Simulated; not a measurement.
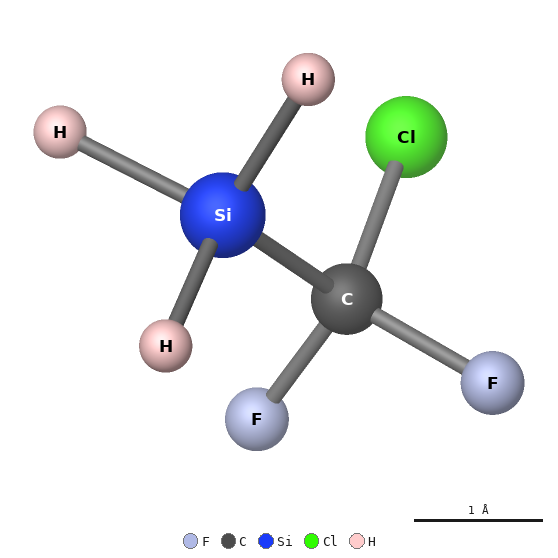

The picture shows the input geometry.

Input file:

```yaml
crystal:
  periodic: [false, false, false]
  atoms:
    - {symbol: F, position_ang: [1.493600, -0.535200, 1.163000]}
    - {symbol: C, position_ang: [0.920600, -0.071100, -0.034200]}
    - {symbol: F, position_ang: [1.313100, -0.957700, -0.985700]}
    - {symbol: Si, position_ang: [-0.832100, -0.014800, 0.039200]}
    - {symbol: Cl, position_ang: [1.583000, 1.524300, -0.435100]}
    - {symbol: H, position_ang: [-1.420300, 0.931800, 1.080100]}
    - {symbol: H, position_ang: [-1.502100, 0.404200, -1.241100]}
    - {symbol: H, position_ang: [-1.463600, -1.338700, 0.357900]}
basis:
  gaussian: {orbitals: def2-SVP}
hamiltonian: {xc: pbe, dispersion: d4}
relax: {f_tol: 0.03, max_steps: 200}
```

It was started with:

```sh
dft run in.yaml --threads 4 --pin off --events-out ev --progress --plain --max-ram 10444MiB
```

Output (its end):

```
mean field -26892.29111097 eV, -988.2734700784 hartree, gradient 1.6e-5 eV, S^2 0.000000; 1 other end points of the search recorded, 0 dependent functions left out
the calculation of the forces begins
reference -26892.29113832 eV, -988.2734710837 hartree; 29, 29 occupied and 64, 64 virtual orbitals, 1019 factors
Total energy: -26892.47054934 eV, -988.2800643170 hartree
Atom 0 at     1.484433    -0.499999     1.144287 Å, force    -0.002938     0.002617    -0.001454 eV/Å
Atom 1 at     0.948188    -0.098792    -0.036392 Å, force    -0.003795    -0.012261     0.003883 eV/Å
Atom 2 at     1.372158    -0.966191    -0.990472 Å, force    -0.002804     0.002652     0.000004 eV/Å
Atom 3 at    -0.987593    -0.019374     0.048310 Å, force     0.007836    -0.000035    -0.000850 eV/Å
Atom 4 at     1.607015     1.547027    -0.430406 Å, force     0.004090     0.008547    -0.002313 eV/Å
Atom 5 at    -1.359692     0.953174     1.124740 Å, force    -0.000625    -0.001076    -0.000207 eV/Å
Atom 6 at    -1.487263     0.423990    -1.292156 Å, force    -0.000441    -0.000792     0.000991 eV/Å
Atom 7 at    -1.485046    -1.397036     0.376188 Å, force    -0.001323     0.000348    -0.000055 eV/Å
Dipole moment:    -0.332266    -0.008633     0.019351 e Å
```

Cost: the calculation behind this (8 atoms in its input) took 7.5 s (wall time) on 4 threads of Arm Neoverse V1. The host was shared with other jobs. The program was a development build.
